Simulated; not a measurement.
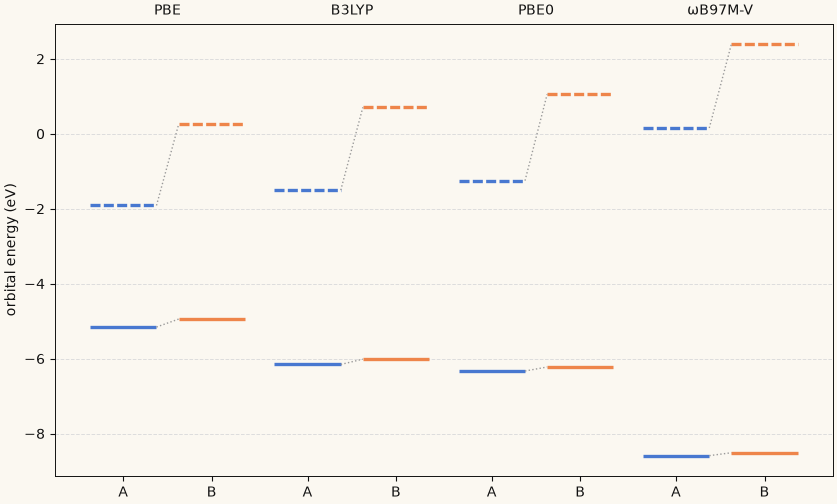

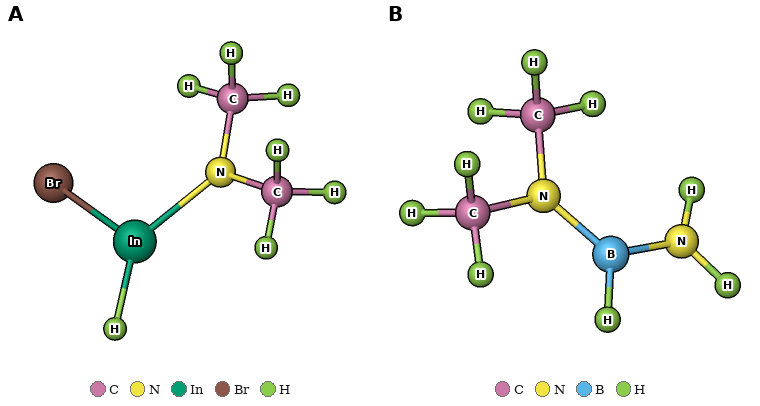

One change: A, C₂H₇BrInN (SMILES C[N](C)[InH][Br]), becomes B, C₂H₉BN₂ (SMILES CN(C)BN). InHBr (bound through In) on N is replaced by BNH₃ (bound through B). HOMO (solid) and LUMO (dashed) computed in def2-TZVPP at PBE0-D4/def2-TZVP geometries, both minima by their frequencies, gas phase. Empty levels above zero depend strongly on the basis.

What does the change do to HOMO and LUMO?

PBE: the HOMO rises by 0.21 eV, the LUMO rises by 2.16 eV, and the separation goes from 3.24 to 5.19 eV. B3LYP: the HOMO rises by 0.14 eV, the LUMO rises by 2.21 eV, and the separation goes from 4.65 to 6.72 eV. PBE0: the HOMO rises by 0.11 eV, the LUMO rises by 2.30 eV, and the separation goes from 5.08 to 7.28 eV. ωB97M-V: the HOMO rises by 0.08 eV, the LUMO rises by 2.24 eV, and the separation goes from 8.74 to 10.90 eV.

Do the functionals agree on the effect?

They agree on the direction for both levels; the HOMO shift lies between 0.08 and 0.21 eV and the LUMO shift between 2.16 and 2.30 eV, while the separations themselves differ by up to 5.7 eV between functionals.

Known limits of this run: core potentials past krypton; spin-orbit coupling is left out, and with In it can shift these values; one conformer of each flexible molecule.
